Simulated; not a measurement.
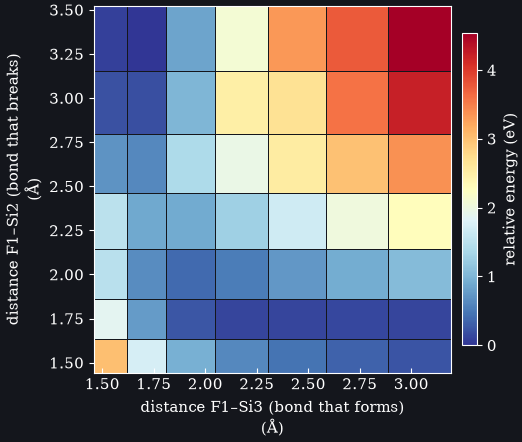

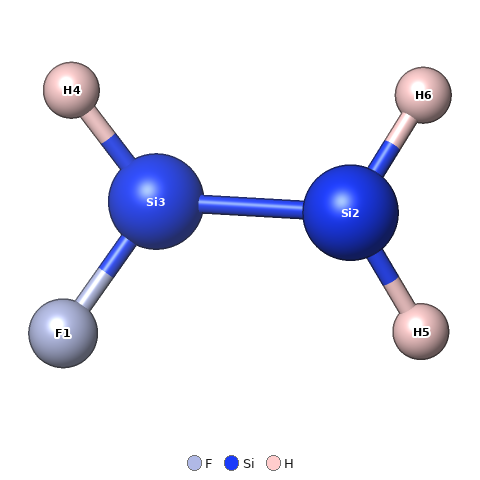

Energy landscape of the reacting system FH3Si2 (one molecule; an intramolecular 1,2-shift). 
- Coordinates scanned: (1) distance F1–Si3 (bond that forms); (2) distance F1–Si2 (bond that breaks).
- Relaxed at each point: all other coordinates.
- The scan uses a 7 × 7 grid.
- Points are written as (first, second).
- Energies: eV, counted from the lowest grid point.
- Energies and slopes of some neighbouring points disagree (a jump in structure or state, or too coarse a mesh). The reference is spin-restricted, so regions where a bond is pulled apart into radicals lie too high.
- Theory: RKS wB97X-V/def2-SVP.

Drawn: one coloured cell a grid point. The second picture is the structure at the lowest point.

Q: Where are the lowest and the highest points?

A: The lowest grid point is at (1.699 Å, 3.339 Å). It lies at the edge of the scanned range, so the true minimum may lie outside. Some other grid points that lie below all their computed neighbours, which need not make them true minima: (2.170 Å, 1.731 Å) (0.11 eV higher). The energy also falls towards the edge at (3.039 Å, 1.731 Å) (0.12 eV above the lowest), where a further well may lie outside the range. The highest grid point, (3.039 Å, 3.339 Å), lies 4.53 eV above the lowest.

The values on the grid:

| second ↓, first → | 1.539 | 1.699 | 1.919 | 2.170 | 2.443 | 2.733 | 3.039 |
| --- | --- | --- | --- | --- | --- | --- | --- |
| 3.339 | 0.07 | 0.00 | 0.84 | 2.10 | 3.31 | 3.76 | 4.53 |
| 2.972 | 0.21 | 0.18 | 1.01 | 2.50 | 2.68 | 3.58 | 4.23 |
| 2.623 | 0.70 | 0.61 | 1.38 | 1.96 | 2.53 | 3.01 | 3.37 |
| 2.296 | 1.50 | 0.88 | 0.90 | 1.26 | 1.68 | 2.02 | 2.28 |
| 1.995 | 1.49 | 0.64 | 0.39 | 0.52 | 0.73 | 0.92 | 1.05 |
| 1.731 | 1.87 | 0.78 | 0.24 | 0.11 | 0.11 | 0.13 | 0.12 |
| 1.539 | 3.02 | 1.73 | 0.95 | 0.62 | 0.45 | 0.32 | 0.22 |

Time for the 49 points that were run: 22 min on 1 thread of Arm Neoverse V1, with other jobs on the host.
